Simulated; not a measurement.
**BClOSi: density, localisation and related maps**

```xyz
4

B     1.1043    1.2849    1.4273
Cl   -0.3521   -1.1336   -1.4841
O     0.3693    0.8992    0.4383
Si   -0.7661    0.7940   -0.8087
```

Geometry: B3LYP-D4/def2-TZVP.

The calculation used an electronic-structure code, isolated molecule in a Gaussian basis; Kohn-Sham density functional theory, functional PBE0.

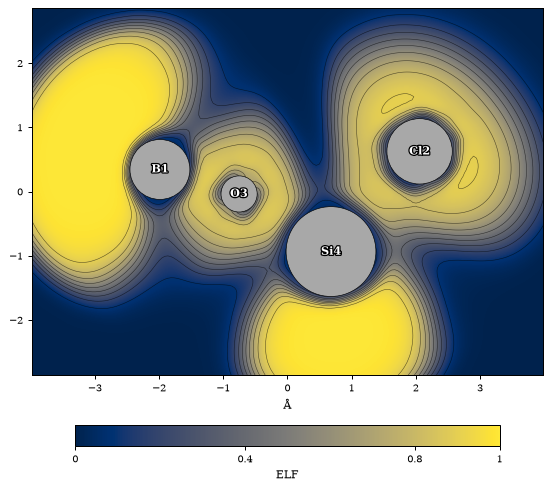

Figure 1. ELF on the molecular plane. Grey discs cover the atomic cores.

**Read the bonding off the picture.**

- The plane passes through B, Cl, O and Si nuclei.
- B–O (1.29 Å): the ELF peaks at about 0.90 between the atoms, as expected for a polar covalent bond.
- Si–O (1.69 Å): the ELF peaks at about 0.85 between the atoms: a shared but strongly polarised pair.
- Si–Cl (2.08 Å): the ELF peaks at about 0.85 between the atoms (a shared but strongly polarised pair).
- The ELF also peaks beside Si4, O3, B1 and Cl2, away from the bonds: lone-pair regions.

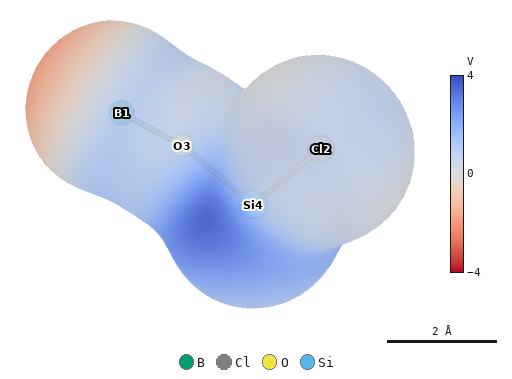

Figure 2. The electrostatic potential painted on the density surface at 0.004 e/bohr³, seen at a tilt; the colour scale runs from red (negative) to blue (positive).

**Describe the electrostatic potential map.**

The most negative region (about −1.8 V, or −42 kcal/mol for a unit charge) lies over O3, the most positive (about +3.5 V, or +81 kcal/mol for a unit charge) over Si4. Cl2 shows a σ-hole: about +0.7 V, or +16 kcal/mol for a unit charge at the tip opposite its bond, against about +0.2 V on its flanks. O3 is a likely acceptor of a hydrogen bond.

**What dipole moment does the calculation give?**

Its dipole moment is 2.84 D.

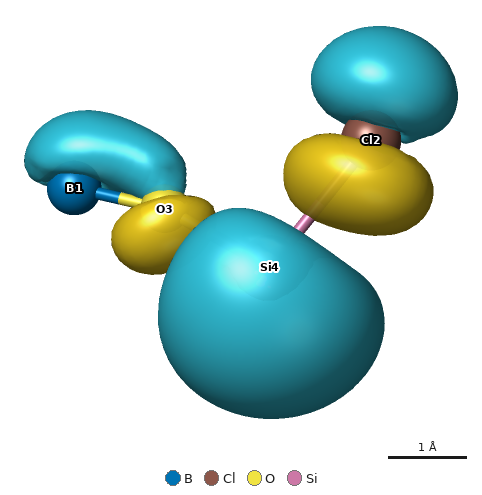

Figure 3. The HOMO−1 at ±0.1 Å⁻³ᐟ² (yellow and cyan are the two phases), seen at a tilt.

**Where does this orbital lie, and at what energy?**

By Hirshfeld shares it lies mainly on Si4 (about 65 %), Cl2 (about 25 %) and O3 (about 5 %); it is symmetric in the molecular plane (an in-plane orbital: σ, lone-pair or in-plane π type). Its energy is −8.54 eV.

Timing: the run behind this (4 atoms in its input) took 2 s (wall time) on 2 threads of Intel Xeon 6975P-C (Granite Rapids). The command was `dft run input.yaml --threads 2 --pin off --max-ram 4350MiB --events-out events.jsonl --progress --plain --runs-dir runs`. The host was shared, so the time is rough. The program was a development build.
